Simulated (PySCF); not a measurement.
# C2H5NSi (SMILES C[SiH2]C#N), step by step

Aim: a series of 9 runs (PBE0-D4/def2-TZVP, MP2/def2-TZVPP, RI-MP2/def2-QZVPP, PBE-D4/def2-TZVPP, r2SCAN-D4/def2-TZVPP, B3LYP-D4/def2-TZVPP, PBE0-D4/def2-TZVPP, M06-2X/def2-TZVPP, and more) of C2H5NSi. Input form: a Python script.

Program for the calculation: PySCF 2.14.0.

1 further run of the same task is left out (for a faulty analytic Hessian).

## Step 1: The system as given

C2H5NSi has 9 atoms, charge 0, and is taken as a singlet. SMILES: `C[SiH2]C#N`. All atoms were displaced at random from a relaxed shape. The run starts from this shape.

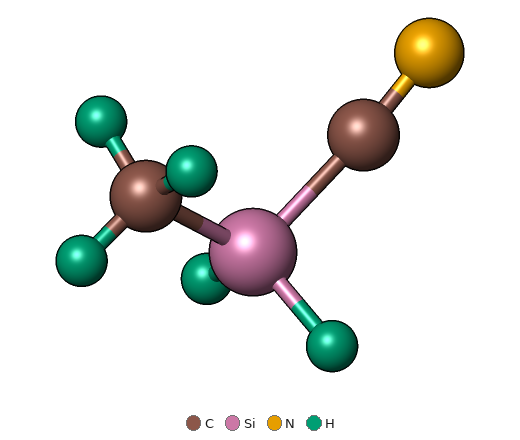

The structure, seen from a chosen angle (carbon brown, silicon pink, nitrogen amber, hydrogen teal).

## Step 2: A structure relaxation at PBE0-D4/def2-TZVP (density fitting with def2-universal-jkfit) (run 1)

Input file geometry.xyz:

```xyz
9
C2H5NSi
C     -0.686874     0.943205    -0.524418
Si    -0.201531    -0.571474     0.452285
C      1.614327    -0.868790     0.154951
N      2.783624    -1.076727    -0.141104
H     -0.555661     0.742949    -1.575256
H     -0.068154     1.761722    -0.232218
H     -1.716784     1.164549    -0.371810
H     -0.852472    -1.742556     0.098038
H     -0.166715    -0.357672     1.936576
```

Input file job.py:

```python
# C[SiH2]C#N
from pyscf import gto, dft
from pyscf.geomopt.geometric_solver import kernel as optimise

system = gto.Mole()
system.atom = 'geometry.xyz'
system.verbose = 3
system.spin = 0
system.basis = 'def2-tzvp'
system.max_memory = 1860
system.build()

mf = dft.RKS(system, xc='pbe0')
mf = mf.density_fit(auxbasis='def2-universal-jkfit')
mf.conv_tol = 1e-09
mf.max_cycle = 100
mf.disp = 'd4'
mf.grids.level = 4
converged, mol_eq = optimise(mf, maxsteps=100)
print('converged:', converged)
print(mol_eq.tostring())

mf.reset(mol_eq)
system = mol_eq
mf.kernel()
etot = mf.e_tot
print('E(%s) = %.9f' % ('PBE0', etot))
```

On the command line:

```
$ OMP_NUM_THREADS=1 python job.py
```

The program printed:

```text
maxiter                   100
----------------------------------------------------------
Custom engine selected.
Bonds will be generated from interatomic distances less than 1.20 times sum of covalent radii
27 internal coordinates being used (instead of 27 Cartesians)
Internal coordinate system (atoms numbered from 1):
Distance 1-2
Distance 1-5
Distance 1-6
Distance 1-7
Distance 2-3
Distance 2-8
Distance 2-9
Distance 3-4
Angle 2-1-5
Angle 2-1-6
Angle 2-1-7
Angle 5-1-6
Angle 5-1-7
Angle 6-1-7
Angle 1-2-3
Angle 1-2-8
Angle 1-2-9
Angle 3-2-8
Angle 3-2-9
Angle 8-2-9
LinearAngleX 2-3-4
LinearAngleY 2-3-4
Dihedral 5-1-2-3
Dihedral 5-1-2-8
Dihedral 5-1-2-9
Dihedral 6-1-2-3
Dihedral 6-1-2-8
Dihedral 6-1-2-9
Dihedral 7-1-2-3
Dihedral 7-1-2-8
Dihedral 7-1-2-9
Translation-X 1-9
Translation-Y 1-9
Translation-Z 1-9
Rotation-A 1-9
Rotation-B 1-9
Rotation-C 1-9
> ===== Optimization Info: ====
> Job type: Energy minimization
> Maximum number of optimization cycles: 100
> Initial / maximum trust radius (Angstrom): 0.100 / 0.300
> Convergence Criteria:
> Will converge when all 5 criteria are reached:
>  |Delta-E| < 1.00e-06
>  RMS-Grad  < 3.00e-04
>  Max-Grad  < 4.50e-04
>  RMS-Disp  < 1.20e-03
>  Max-Disp  < 1.80e-03
> === End Optimization Info ===

Geometry optimization cycle 1
Cartesian coordinates (Angstrom)
 Atom        New coordinates             dX        dY        dZ
   C  -0.686874   0.943205  -0.524418    0.000000  0.000000  0.000000
  Si  -0.201531  -0.571474   0.452285    0.000000  0.000000  0.000000
   C   1.614327  -0.868790   0.154951    0.000000  0.000000  0.000000
   N   2.783624  -1.076727  -0.141104    0.000000  0.000000  0.000000
   H  -0.555661   0.742949  -1.575256    0.000000  0.000000  0.000000
   H  -0.068154   1.761722  -0.232218    0.000000  0.000000  0.000000
   H  -1.716784   1.164549  -0.371810    0.000000  0.000000  0.000000
   H  -0.852472  -1.742556   0.098038    0.000000  0.000000  0.000000
   H  -0.166715  -0.357672   1.936576    0.000000  0.000000  0.000000

WARN: Mole.unit (angstrom) is changed to Bohr

converged SCF energy = -423.224425710156
--------------- DFRKS_Scanner gradients ---------------
         x                y                z
0 C    -0.0055300129     0.0222954946    -0.0023372148
1 Si    -0.0310249665    -0.0383517048    -0.0196331928
2 C    -0.1290527716     0.0257305998     0.0402951039
3 N     0.1303694066    -0.0240056862    -0.0350348692
4 H    -0.0032911844     0.0007121771     0.0095563316
5 H    -0.0075479015    -0.0140561546    -0.0035915913
6 H     0.0179755313    -0.0069124017    -0.0047706483
7 H     0.0209895888     0.0342084938     0.0103008966
8 H     0.0071136813     0.0003777329     0.0052125986
----------------------------------------------
cycle 1: E = -423.22442571  dE = -423.224  norm(grad) = 0.208928
Step    0 : Gradient = 6.964e-02/1.376e-01 (rms/max) Energy = -423.2244257102
Hessian Eigenvalues: 2.30000e-02 5.00000e-02 5.00000e-02 ... 3.76313e-01 3.79439e-01 9.36388e-01

Geometry optimization cycle 2
Cartesian coordinates (Angstrom)
 Atom        New coordinates             dX        dY        dZ
   C  -0.672348   0.934496  -0.516102    0.014526 -0.008709  0.008316
  Si  -0.158598  -0.558647   0.470562    0.042933  0.012827  0.018277
   C   1.646762  -0.871552   0.130876    0.032435 -0.002762 -0.024075
   N   2.740239  -1.068221  -0.152166   -0.043385  0.008506 -0.011062
   H  -0.528168   0.734690  -1.580082    0.027493 -0.008259 -0.004826
   H  -0.064647   1.792195  -0.229430    0.003507  0.030473  0.002788
   H  -1.728103   1.159192  -0.353107   -0.011319 -0.005357  0.018703
   H  -0.875015  -1.798112   0.091898   -0.022543 -0.055556 -0.006140
   H  -0.210492  -0.328695   1.934841   -0.043777  0.028977 -0.001735
converged SCF energy = -423.240389896605
--------------- DFRKS_Scanner gradients ---------------
         x                y                z
0 C     0.0004956642     0.0051165179     0.0005105436
1 Si    -0.0060720128    -0.0024116965    -0.0020074076
2 C     0.0161450564    -0.0009361578    -0.0001468154
3 N    -0.0133964778     0.0017588573     0.0019785723
4 H    -0.0004124769    -0.0012393779     0.0000465902
5 H     0.0005545088    -0.0015914836     0.0003412810
6 H    -0.0002526518    -0.0011638922    -0.0007936038
7 H     0.0003563908    -0.0001718425    -0.0003207048
8 H     0.0025819425     0.0006381763     0.0003891571
----------------------------------------------
cycle 2: E = -423.240389897  dE = -0.0159642  norm(grad) = 0.0231437
Step    1 : Displace = 4.097e-02/6.032e-02 (rms/max) Trust = 1.000e-01 (=) Grad = 7.715e-03/1.617e-02 (rms/max) E (change) = -423.2403898966 (-1.596e-02) Quality = 1.007
Hessian Eigenvalues: 2.30000e-02 5.00000e-02 5.00000e-02 ... 3.75126e-01 3.79121e-01 1.03605e+00

Geometry optimization cycle 3
Cartesian coordinates (Angstrom)
 Atom        New coordinates             dX        dY        dZ
   C  -0.670903   0.930346  -0.515568    0.001446 -0.004150  0.000535
  Si  -0.146879  -0.553944   0.475598    0.011719  0.004703  0.005035
   C   1.648738  -0.877925   0.123230    0.001976 -0.006373 -0.007646
   N   2.749119  -1.077346  -0.156084    0.008880 -0.009125 -0.003919
   H  -0.526077   0.739088  -1.581082    0.002090  0.004399 -0.001000
   H  -0.075524   1.800091  -0.233553   -0.010877  0.007896 -0.004123
   H  -1.727019   1.152693  -0.347784    0.001084 -0.006499  0.005323
   H  -0.870747  -1.790295   0.095359    0.004268  0.007817  0.003461
   H  -0.231075  -0.327279   1.937398   -0.020583  0.001416  0.002557
converged SCF energy = -423.240735439051
--------------- DFRKS_Scanner gradients ---------------
         x                y                z
0 C    -0.0000188926     0.0018596782     0.0004204145
1 Si    -0.0020071755    -0.0009162302    -0.0003943453
2 C    -0.0001158422     0.0011522618     0.0020452488
3 N     0.0011902130    -0.0006532683    -0.0012926092
4 H    -0.0000901322    -0.0005573457    -0.0001755604
5 H     0.0004367639    -0.0005976615     0.0002189047
6 H    -0.0002790552    -0.0003361124    -0.0004536840
7 H    -0.0000335238    -0.0002751073    -0.0003543776
8 H     0.0009176213     0.0003234707    -0.0000157209
----------------------------------------------
cycle 3: E = -423.240735439  dE = -0.000345542  norm(grad) = 0.00449322
Step    2 : Displace = 1.203e-02/2.079e-02 (rms/max) Trust = 1.414e-01 (+) Grad = 1.498e-03/2.350e-03 (rms/max) E (change) = -423.2407354391 (-3.455e-04) Quality = 1.251
Hessian Eigenvalues: 2.29983e-02 4.42572e-02 5.00000e-02 ... 3.75185e-01 3.79147e-01 1.25936e+00

Geometry optimization cycle 4
Cartesian coordinates (Angstrom)
 Atom        New coordinates             dX        dY        dZ
   C  -0.669915   0.928372  -0.516288    0.000987 -0.001974 -0.000720
  Si  -0.137806  -0.550646   0.476127    0.009073  0.003298  0.000530
   C   1.650997  -0.884704   0.117064    0.002259 -0.006779 -0.006166
   N   2.753207  -1.084471  -0.151912    0.004089 -0.007125  0.004172
   H  -0.528233   0.744565  -1.583120   -0.002156  0.005477 -0.002037
   H  -0.084591   1.807269  -0.238770   -0.009067  0.007178 -0.005217
   H  -1.725545   1.147064  -0.340670    0.001474 -0.005629  0.007114
   H  -0.866928  -1.784441   0.098408    0.003820  0.005854  0.003049
   H  -0.241551  -0.327525   1.936933   -0.010476 -0.000245 -0.000465
converged SCF energy = -423.240806850508
--------------- DFRKS_Scanner gradients ---------------
         x                y                z
0 C    -0.0003326489    -0.0002057762     0.0001567014
1 Si     0.0003785229    -0.0001379167     0.0001464914
2 C    -0.0000293204     0.0004328052     0.0006799249
3 N    -0.0000860347    -0.0002221561    -0.0005601929
4 H     0.0001203177     0.0000005665    -0.0000639376
5 H     0.0001256272     0.0000320023    -0.0000002489
6 H     0.0000121469     0.0001432346    -0.0001371683
7 H    -0.0000469560    -0.0000741402    -0.0001256982
8 H    -0.0001412322     0.0000315967    -0.0000971520
----------------------------------------------
cycle 4: E = -423.240806851  dE = -7.14115e-05  norm(grad) = 0.00122927
Step    3 : Displace = 8.974e-03/1.254e-02 (rms/max) Trust = 2.000e-01 (+) Grad = 4.098e-04/8.065e-04 (rms/max) E (change) = -423.2408068505 (-7.141e-05) Quality = 1.110
Hessian Eigenvalues: 2.29715e-02 4.28701e-02 5.00000e-02 ... 3.75474e-01 3.79255e-01 1.25833e+00

Geometry optimization cycle 5
Cartesian coordinates (Angstrom)
 Atom        New coordinates             dX        dY        dZ
   C  -0.670297   0.929001  -0.517241   -0.000382  0.000629 -0.000954
  Si  -0.136441  -0.550148   0.473602    0.001365  0.000498 -0.002525
   C   1.651858  -0.887745   0.115440    0.000862 -0.003041 -0.001624
   N   2.756315  -1.086605  -0.145041    0.003108 -0.002134  0.006871
   H  -0.532645   0.747057  -1.584748   -0.004411  0.002492 -0.001628
   H  -0.086529   1.809287  -0.240970   -0.001938  0.002018 -0.002200
   H  -1.725522   1.145669  -0.336587    0.000024 -0.001395  0.004084
   H  -0.867539  -1.783297   0.098708   -0.000612  0.001144  0.000300
   H  -0.239611  -0.327751   1.934779    0.001940 -0.000226 -0.002155
converged SCF energy = -423.240818484113
--------------- DFRKS_Scanner gradients ---------------
         x                y                z
0 C    -0.0002464330    -0.0003344379     0.0000480268
1 Si     0.0003519942    -0.0000066569    -0.0000234807
2 C    -0.0001973157     0.0002640188     0.0005077276
3 N     0.0000710943    -0.0001709508    -0.0004425752
4 H     0.0001233787     0.0000684908     0.0000013215
5 H     0.0000179783     0.0001022633    -0.0000434103
6 H     0.0000746571     0.0001312429    -0.0000291414
7 H     0.0000087456    -0.0000146769     0.0000086992
8 H    -0.0002035099    -0.0000390972    -0.0000283954
----------------------------------------------
cycle 5: E = -423.240818484  dE = -1.16336e-05  norm(grad) = 0.000998151
Step    4 : Displace = 4.132e-03/7.809e-03 (rms/max) Trust = 2.828e-01 (+) Grad = 3.327e-04/6.053e-04 (rms/max) E (change) = -423.2408184841 (-1.163e-05) Quality = 1.602
Hessian Eigenvalues: 2.24666e-02 3.96644e-02 5.00000e-02 ... 3.74885e-01 3.79676e-01 1.25951e+00

Geometry optimization cycle 6
Cartesian coordinates (Angstrom)
 Atom        New coordinates             dX        dY        dZ
   C  -0.671340   0.930357  -0.518898   -0.001044  0.001356 -0.001657
  Si  -0.135240  -0.550039   0.468355    0.001201  0.000109 -0.005248
   C   1.652994  -0.892661   0.112626    0.001135 -0.004917 -0.002814
   N   2.761913  -1.088684  -0.130172    0.005598 -0.002080  0.014869
   H  -0.542320   0.750466  -1.587670   -0.009675  0.003409 -0.002922
   H  -0.087734   1.811026  -0.244307   -0.001204  0.001739 -0.003337
   H  -1.725764   1.144140  -0.329250   -0.000242 -0.001530  0.007337
   H  -0.870605  -1.781567   0.097531   -0.003066  0.001730 -0.001177
   H  -0.232477  -0.327615   1.930144    0.007134  0.000136 -0.004635
converged SCF energy = -423.240830438622
--------------- DFRKS_Scanner gradients ---------------
         x                y                z
0 C     0.0000425723    -0.0001936584    -0.0000735242
1 Si     0.0000249763     0.0001509977    -0.0002378666
2 C    -0.0000261339    -0.0000339456     0.0001914211
3 N     0.0000206786    -0.0000263377    -0.0001403646
4 H     0.0000428745     0.0000682513     0.0000399020
5 H    -0.0000866855     0.0000743768    -0.0000267585
6 H     0.0000441960     0.0000085735     0.0000867589
7 H     0.0000433534     0.0000328462     0.0001273205
8 H    -0.0001051002    -0.0000811607     0.0000318267
----------------------------------------------
cycle 6: E = -423.240830439  dE = -1.19545e-05  norm(grad) = 0.000503236
Step    5 : Displace = 8.138e-03/1.596e-02 (rms/max) Trust = 3.000e-01 (+) Grad = 1.677e-04/2.829e-04 (rms/max) E (change) = -423.2408304386 (-1.195e-05) Quality = 1.154
Hessian Eigenvalues: 2.19170e-02 3.99416e-02 4.99999e-02 ... 3.74923e-01 3.79583e-01 1.25883e+00

Geometry optimization cycle 7
Cartesian coordinates (Angstrom)
 Atom        New coordinates             dX        dY        dZ
   C  -0.671675   0.930506  -0.518984   -0.000335  0.000149 -0.000086
  Si  -0.135538  -0.550525   0.467537   -0.000298 -0.000486 -0.000818
   C   1.652802  -0.893114   0.111841   -0.000192 -0.000453 -0.000786
   N   2.762833  -1.087886  -0.126736    0.000920  0.000799  0.003436
   H  -0.544545   0.750230  -1.587950   -0.002225 -0.000236 -0.000279
   H  -0.086691   1.810318  -0.244795    0.001043 -0.000708 -0.000489
   H  -1.725840   1.144790  -0.328185   -0.000076  0.000650  0.001065
   H  -0.871975  -1.781459   0.096460   -0.001369  0.000108 -0.001071
   H  -0.230049  -0.327438   1.929379    0.002428  0.000176 -0.000764
converged SCF energy = -423.240831975445
--------------- DFRKS_Scanner gradients ---------------
         x                y                z
0 C     0.0000963430    -0.0000500170    -0.0000670467
1 Si    -0.0000320960     0.0000944575    -0.0001588657
2 C     0.0000337783    -0.0000522395     0.0001105693
3 N    -0.0000156194     0.0000021650    -0.0000594142
4 H    -0.0000042741     0.0000317607     0.0000219449
5 H    -0.0000610133     0.0000250982     0.0000065192
6 H    -0.0000024869    -0.0000293860     0.0000538681
7 H     0.0000114009     0.0000129552     0.0000689517
8 H    -0.0000253229    -0.0000349297     0.0000221130
----------------------------------------------
cycle 7: E = -423.240831975  dE = -1.53682e-06  norm(grad) = 0.000297357
Step    6 : Displace = 1.923e-03/3.633e-03 (rms/max) Trust = 3.000e-01 (=) Grad = 9.912e-05/1.876e-04 (rms/max) E (change) = -423.2408319754 (-1.537e-06) Quality = 1.377
Hessian Eigenvalues: 2.01892e-02 4.24954e-02 4.56522e-02 ... 3.74985e-01 3.80112e-01 1.25999e+00

Geometry optimization cycle 8
Cartesian coordinates (Angstrom)
 Atom        New coordinates             dX        dY        dZ
   C  -0.671877   0.930385  -0.518753   -0.000202 -0.000121  0.000231
  Si  -0.136050  -0.551067   0.467602   -0.000512 -0.000542  0.000065
   C   1.652319  -0.892771   0.111201   -0.000482  0.000343 -0.000640
   N   2.762942  -1.086533  -0.125404    0.000109  0.001353  0.001332
   H  -0.545326   0.749276  -1.587701   -0.000781 -0.000953  0.000249
   H  -0.085281   1.809276  -0.245076    0.001410 -0.001041 -0.000280
   H  -1.725776   1.146067  -0.328112    0.000064  0.001277  0.000073
   H  -0.872825  -1.781653   0.095656   -0.000850 -0.000193 -0.000803
   H  -0.228939  -0.327543   1.929417    0.001110 -0.000104  0.000038
converged SCF energy = -423.240832570677
--------------- DFRKS_Scanner gradients ---------------
         x                y                z
0 C     0.0000760840     0.0000339094    -0.0000341454
1 Si    -0.0000192343     0.0000096986    -0.0000315499
2 C     0.0000300046    -0.0000269817     0.0000419903
3 N    -0.0000215045     0.0000084690    -0.0000126262
4 H    -0.0000226402     0.0000040648     0.0000026797
5 H    -0.0000237316    -0.0000050662     0.0000232179
6 H    -0.0000252022    -0.0000334131     0.0000065907
7 H    -0.0000141112    -0.0000025205     0.0000012056
8 H     0.0000210079     0.0000116863     0.0000011966
----------------------------------------------
cycle 8: E = -423.240832571  dE = -5.95232e-07  norm(grad) = 0.00013377
Step    7 : Displace = 1.249e-03/1.912e-03 (rms/max) Trust = 3.000e-01 (=) Grad = 4.459e-05/9.003e-05 (rms/max) E (change) = -423.2408325707 (-5.952e-07) Quality = 1.218
Hessian Eigenvalues: 1.76820e-02 4.00037e-02 4.93458e-02 ... 3.74915e-01 3.80427e-01 1.26027e+00

Geometry optimization cycle 9
Cartesian coordinates (Angstrom)
 Atom        New coordinates             dX        dY        dZ
   C  -0.671935   0.930269  -0.518578   -0.000058 -0.000117  0.000175
  Si  -0.136328  -0.551263   0.467850   -0.000278 -0.000196  0.000248
   C   1.652036  -0.892397   0.110937   -0.000284  0.000374 -0.000263
   N   2.762786  -1.085805  -0.125379   -0.000156  0.000728  0.000025
   H  -0.545307   0.748662  -1.587457    0.000019 -0.000614  0.000244
   H  -0.084547   1.808784  -0.245324    0.000734 -0.000492 -0.000248
   H  -1.725650   1.146933  -0.328216    0.000126  0.000866 -0.000104
   H  -0.872931  -1.781847   0.095540   -0.000106 -0.000195 -0.000116
   H  -0.229042  -0.327876   1.929677   -0.000103 -0.000333  0.000260
converged SCF energy = -423.240832700116
--------------- DFRKS_Scanner gradients ---------------
         x                y                z
0 C     0.0000366277     0.0000301728    -0.0000121067
1 Si    -0.0000035934    -0.0000177513     0.0000136369
2 C     0.0000024813    -0.0000094428     0.0000100697
3 N    -0.0000042258     0.0000043165    -0.0000019930
4 H    -0.0000113577     0.0000000019    -0.0000013540
5 H    -0.0000102407    -0.0000053465     0.0000171478
6 H    -0.0000173565    -0.0000199625    -0.0000090084
7 H    -0.0000126818    -0.0000010074    -0.0000128366
8 H     0.0000210011     0.0000188764    -0.0000050302
----------------------------------------------
cycle 9: E = -423.2408327  dE = -1.29439e-07  norm(grad) = 7.50883e-05
Step    8 : Displace = 6.115e-04/9.127e-04 (rms/max) Trust = 3.000e-01 (=) Grad = 2.503e-05/4.898e-05 (rms/max) E (change) = -423.2408327001 (-1.294e-07) Quality = 1.385
Hessian Eigenvalues: 1.76820e-02 4.00037e-02 4.93458e-02 ... 3.74915e-01 3.80427e-01 1.26027e+00
Converged! =D

converged: True
C          -0.67193536        0.93026872       -0.51857803
Si         -0.13632780       -0.55126289        0.46785020
C           1.65203559       -0.89239723        0.11093740
N           2.76278615       -1.08580465       -0.12537897
H          -0.54530695        0.74866243       -1.58745690
H          -0.08454709        1.80878444       -0.24532382
H          -1.72564954        1.14693350       -0.32821628
H          -0.87293081       -1.78184715        0.09554049
H          -0.22904154       -0.32787591        1.92967660
converged SCF energy = -423.24083270062
E(PBE0) = -423.240832701
```

Run time: 4.8 min. Hardware: 1 thread of Arm Neoverse V2, shared host; peak memory 1.4 GiB.

Step by step:

```
step  energy from the first frame kept (eV)  largest force (eV/Å)
   0                                 0.0000                7.0769
   1                                -0.4344                0.8316
   2                                -0.4438                0.1209
   3                                -0.4458                0.0415
   4                                -0.4461                0.0311
   5                                -0.4464                0.0145
   6                                -0.4464                0.0096
   7                                -0.4465                0.0046
   8                                -0.4465                0.0025
```

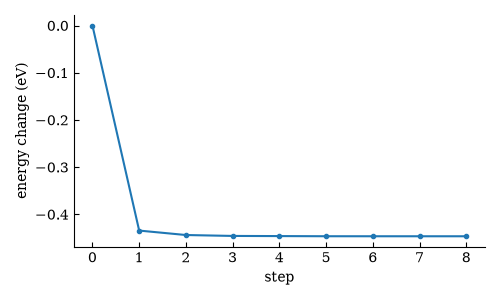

Energy along the run.

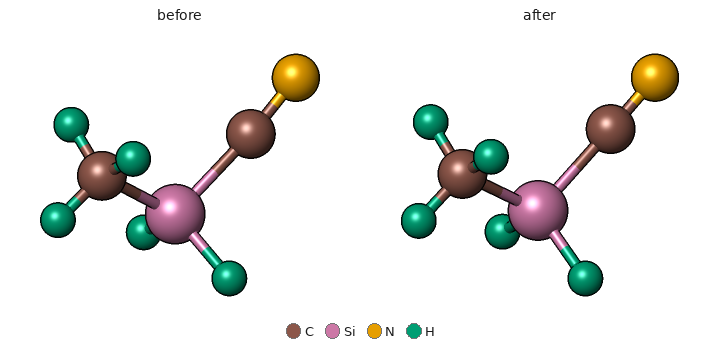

Before and after, at one scale.

After the run. Bond lengths: C1–Si2 1.859 Å, Si2–C3 1.855 Å, C3–N4 1.152 Å, C1–H5 1.092 Å, C1–H6 1.092 Å, C1–H7 1.092 Å, Si2–H8 1.482 Å, Si2–H9 1.482 Å. Some angles: C1–Si2–C3 108.8°, Si2–C3–N4 178.8°, C1–Si2–H8 112.7°, C1–Si2–H9 112.7°, C3–Si2–H8 106.1°, C3–Si2–H9 106.1°, Si2–C1–H5 110.7°, Si2–C1–H6 110.7°, Si2–C1–H7 110.1°, H8–Si2–H9 110.0°.

## Step 3: A single-point energy at MP2/def2-TZVPP (run 3)

Input file mol.xyz:

```xyz
9

C     -0.671935     0.930269    -0.518578
Si    -0.136328    -0.551263     0.467850
C      1.652036    -0.892397     0.110937
N      2.762786    -1.085805    -0.125379
H     -0.545307     0.748662    -1.587457
H     -0.084547     1.808784    -0.245324
H     -1.725650     1.146933    -0.328216
H     -0.872931    -1.781847     0.095540
H     -0.229042    -0.327876     1.929677
```

Input file calc.py:

```python
from pyscf import gto, scf, mp

mol = gto.Mole()
mol.atom = 'mol.xyz'
mol.max_memory = 1860
mol.spin = 0
mol.basis = 'def2-tzvpp'
mol.verbose = 3
mol.build()

hf = scf.RHF(mol)
hf.conv_tol = 1e-10
hf.kernel()
if not hf.converged:
    hf = hf.newton().run(hf.mo_coeff, hf.mo_occ)

pt = mp.MP2(hf, frozen=8).run()
etot = pt.e_tot
print('E(%s) = %.9f' % ('MP2', etot))
```

On the command line:

```
$ OMP_NUM_THREADS=1 python calc.py
```

The program printed:

```text
converged SCF energy = -422.105597789694
E(RMP2) = -422.74220910206  E_corr = -0.636611312365651
E(SCS-RMP2) = -422.745948117517  E_corr = -0.640350327822357
E(MP2) = -422.742209102
```

Wall time 90 s (1 thread of Arm Neoverse V2, shared host); peak memory 1.6 GiB.

Runs 4 to 7 aren't shown in full; the table further down has their settings and results.

## Step 4: A single-point energy at PBE0-D4/def2-TZVPP (run 8)

mol.xyz is that of step 3.

Input file input.py:

```python
from pyscf import gto, dft

mol = gto.Mole()
mol.atom = 'mol.xyz'
mol.verbose = 3
mol.basis = 'def2-tzvpp'
mol.max_memory = 1860
mol.build()

mf = dft.RKS(mol, xc='pbe0')
mf.grids.level = 5
mf.conv_tol = 1e-10
mf.disp = 'd4'
mf.kernel()
if not mf.converged:
    mf = mf.newton().run(mf.mo_coeff, mf.mo_occ)

e_final = mf.e_tot
print('E = %.10f Eh' % e_final)
```

On the command line:

```
$ OMP_NUM_THREADS=1 python input.py
```

The program printed:

```text
converged SCF energy = -423.242166387834
E = -423.2421663878 Eh
```

It took 1.7 min on 1 thread of Arm Neoverse V2, shared host; peak memory 0.69 GiB.

Run 9 isn't shown in full; the table further down has it.

[end of part 1 of 2]
